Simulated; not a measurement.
The calculation's input:

```
crystal:
  periodic: [false, false, false]
  atoms:
    - {symbol: Si, position_ang: [-0.663392, 0.095722, -1.202975]}
    - {symbol: Cl, position_ang: [0.880127, -0.102279, -2.575039]}
    - {symbol: H, position_ang: [-1.558818, 1.148105, -1.729670]}
    - {symbol: N, position_ang: [-0.175832, 0.549426, 0.358045]}
    - {symbol: C, position_ang: [0.571867, -0.310791, 1.253545]}
    - {symbol: H, position_ang: [-1.290126, -1.242765, -1.136105]}
    - {symbol: H, position_ang: [-0.048737, 1.532568, 0.541850]}
    - {symbol: H, position_ang: [0.312170, -1.353654, 1.056729]}
    - {symbol: H, position_ang: [0.315348, -0.103106, 2.295743]}
    - {symbol: H, position_ang: [1.657293, -0.213125, 1.137876]}
basis:
  gaussian: {orbitals: def2-TZVPP}
hamiltonian: {xc: pbe0, dispersion: d4}
output: {orbitals: {seedname: orbitals}}
```

Run with:

```sh
dft run in.yaml --threads 4 --pin off --events-out ev --progress --plain --max-ram 9574MiB
```

The product side of a reaction path; geometry: PBE0-D4/def2-TZVP.

The calculation used RKS PBE0-D4/def2-TZVPP.

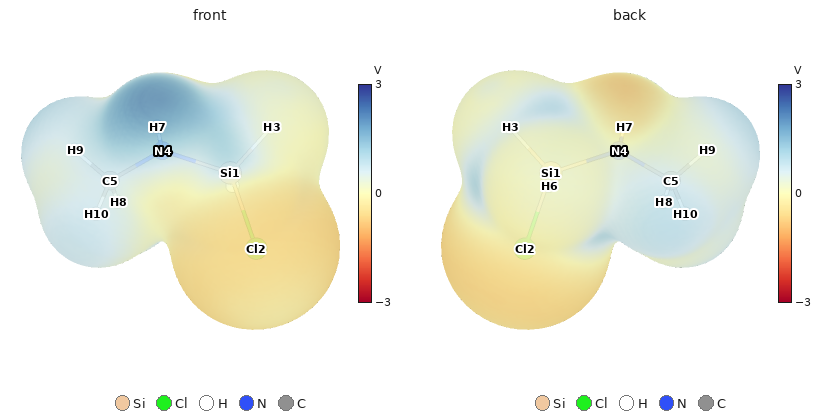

CH6ClNSi. The molecular electrostatic potential painted on the density surface at 0.002 e/bohr³, seen from the front and from behind; the colour scale runs from red (negative) to blue (positive).

Where is the surface potential most negative and most positive?

Answer. The most negative region (about −0.7 V, or −16 kcal/mol for a unit charge) lies over Cl2 and N4, the most positive (about +2.0 V, or +46 kcal/mol for a unit charge) over H7.

A run of the PBE0-D4/def2-TZVPP calculation behind this (10 atoms in its input) took 2.5 s of wall time on 4 threads of Arm Neoverse V1. The host was shared with other jobs. The program was a development build.
